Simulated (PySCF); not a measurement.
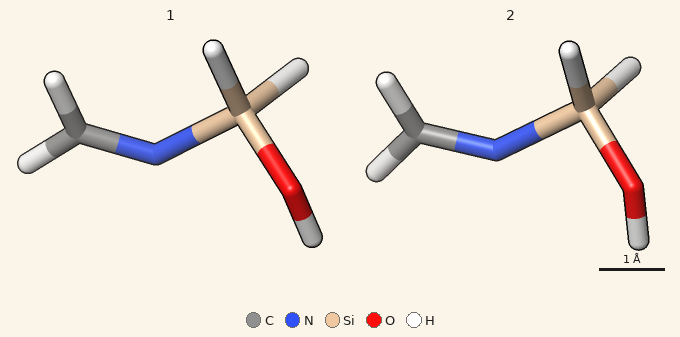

Two geometries of CH$_{5}$NOSi, drawn at one scale. One is the start of a relaxation, the other its converged end. A stick model, seen at a tilt.

Computed with PBE0-D3(BJ)/def2-SVP geometry optimisation, gas phase (PySCF). 

> Which one is relaxed?

Structure 1 is the relaxed one. The start comes from GFN2-xTB. Its atoms were then displaced at random by about 0.01 Å. After 12 geometry steps the energy has fallen by 5.51 kcal/mol. An H atom moves most after the best rigid fit: 0.29 Å. By element the largest moves are H 0.29 Å, N 0.16 Å, O 0.11 Å, Si 0.10 Å, C 0.03 Å. Among the contacts that change: O–Si 1.589 → 1.658 Å, H–Si 1.453 → 1.493 Å, H–O 0.927 → 0.962 Å, C–H 1.087 → 1.113 Å. Among the angles between lasting bonds that change: C–N–Si 135.3° → 125.5°, Si–O–H 122.8° → 116.1°, N–Si–H 117.9° → 113.0°. The run took 25 s on 1 thread of Arm Neoverse V2, on a shared host.
